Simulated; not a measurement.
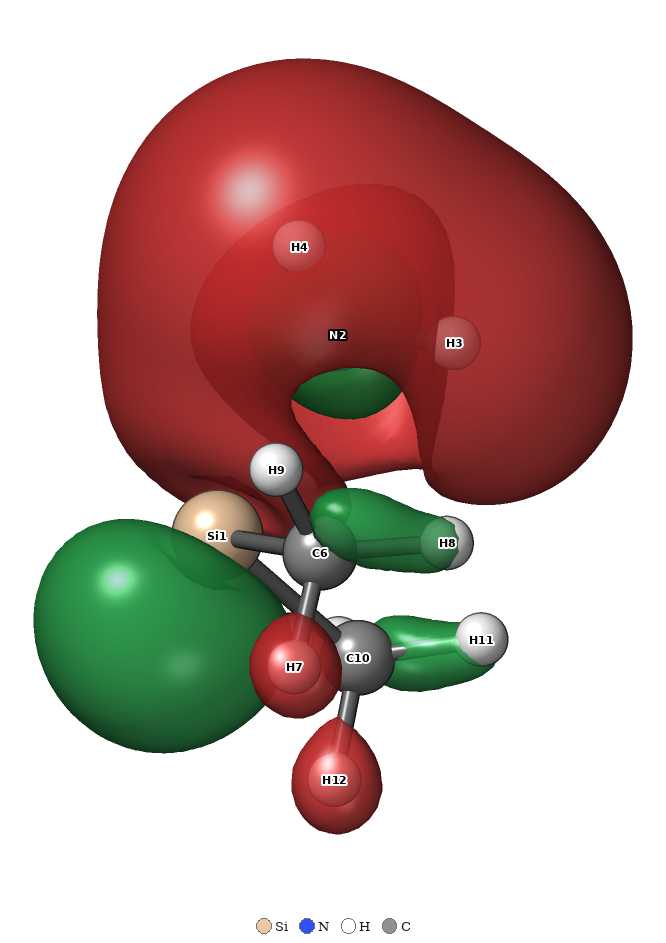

*C2H6Si···NH3. One frontier orbital at ±0.08 Å⁻³ᐟ² (green and red are the two phases), seen at an oblique angle.*

Computed with RKS revPBE/def2-SVP.

The calculation's input:

```
crystal:
  periodic: [false, false, false]
  atoms:
    - { symbol: Si, position_ang: [0.309328, 0.062268, -0.994499] }
    - { symbol: "N", position_ang: [1.488538, -0.160541, 1.773031] }
    - { symbol: H, position_ang: [0.59546, -0.667046, 1.757574] }
    - { symbol: H, position_ang: [1.310583, 0.846577, 1.694643] }
    - { symbol: H, position_ang: [2.05259, -0.45554, 0.94757] }
    - { symbol: C, position_ang: [-0.931088, 1.511524, -0.632076] }
    - { symbol: H, position_ang: [-1.986196, 1.256669, -0.876978] }
    - { symbol: H, position_ang: [-0.91746, 1.76073, 0.454753] }
    - { symbol: H, position_ang: [-0.651976, 2.442855, -1.167634] }
    - { symbol: C, position_ang: [-0.874061, -1.422189, -0.60001] }
    - { symbol: H, position_ang: [-1.577496, -1.245145, 0.243938] }
    - { symbol: H, position_ang: [-1.508159, -1.536686, -1.51254] }
    - { symbol: H, position_ang: [-0.355063, -2.393576, -0.451872] }
basis:
  gaussian: { orbitals: def2-SVP }
hamiltonian:
  xc: revpbe
relax:
  f_tol: 0.03
  max_steps: 50
output:
  orbitals: {}
```

Launched as:

```sh
dft run input.yaml --threads 2 --pin off --max-ram 3072MiB --backend cpu --events-out ev --progress --plain --runs-dir out
```

The fields are those of the run's last geometry, not of the input's.

Question: Which orbital is it: HOMO or LUMO?

Answer: The LUMO, at −0.49 eV. Its weight (Hirshfeld) is mainly on Si1 (about 20 %), N2 (about 20 %), H4 (about 15 %), H5 (about 15 %) and H3 (about 15 %).

The revPBE/def2-SVP relaxation behind this (13 atoms in its input) needed 41 s of wall time on 2 threads of Arm Neoverse V2, with a peak memory of 0.14 GiB. The host was shared, so the time is rough. The program was a development build.
